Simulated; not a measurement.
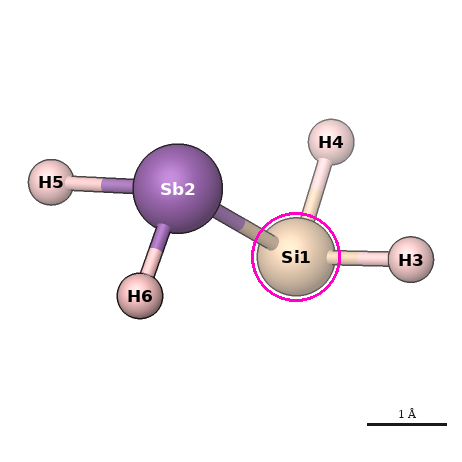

Source: calculation with the program.

Orthographic view. Distant atoms are faded towards the background colour. The species has charge −1 and is a spin singlet. Geometry: atoms displaced at random (about 0.13 Å) from a stationary point of GFN2-xTB.

> Name the neighbours of the circled atom.

The circled atom is Si1; it is bonded to Sb2, H3, H4.

> Which two atoms are farthest apart in space?

H3 and H5, 4.71 Å.

> Which atom is nearest the viewer?

H6, 1.6 Å in front of the mean position.

> Of Si1 and Sb2, which is nearer the viewer?

Sb2; the bond to Si1 points away from the viewer, so it looks shorter than its 2.51 Å.

The CCSD(T)/def2-TZVPPD run behind this (6 atoms in its input) took 3.4 min (wall time) on 4 threads (processor not recorded). The program was a development build.
